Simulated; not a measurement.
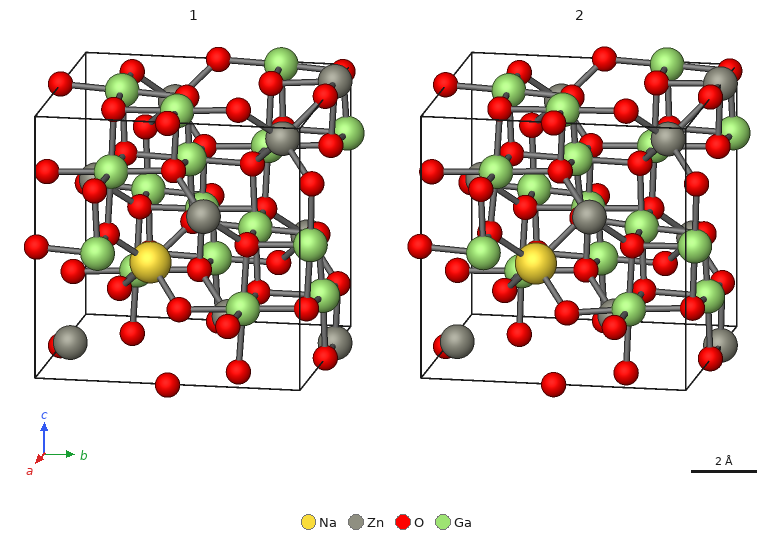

Two geometries of a defect cell of composition NaZn$_{8}$O$_{32}$Ga$_{15}$, drawn at one scale. One is the start of a relaxation, the other its converged end. The picture is a ball-and-stick view of the cell of the calculation (origin shifted), seen slightly off an axis.

These are results of DFT, PBEsol, PAW, plane waves, not measurements. (plane-wave cutoff 420 eV; k-point mesh 1 × 1 × 1; mesh shifted by (0.25, 0.25, 0.25); no spin polarisation; atoms relaxed in a fixed cell; force threshold 0.03 eV/Å; at most 80 steps)

Which one is relaxed?

Structure 2 is the relaxed one. Over 4 geometry steps the energy falls by 1.133 eV per cell of the calculation. Largest force component: 1.9 eV/Å at the start, 0.01 eV/Å at the end. The largest move is that of an O atom, 0.15 Å along [−1 1 1]. By element the largest moves are O 0.15 Å, Zn 0.08 Å, Ga 0.07 Å, Na 0.04 Å. The cell doesn't change. Near-neighbour distances that change, for instance: Na–O 1.923 → 2.107 Å, Na–O 1.944 → 2.107 Å, Na–O 1.995 → 2.107 Å, Ga–O 2.039 → 1.927 Å. Bond angles that change, for instance: Ga–O–Ga 94.4° → 99.4°, Ga–O–Ga 95.1° → 99.4°, Na–O–Ga 122.7° → 118.6°. The run took 55 s on 7 threads of Arm Neoverse-V2, peak memory 1.5 GiB.

Limits of the set-up: the periodic images lie only 8.3 Å apart, so the values are limited by the cell's size.
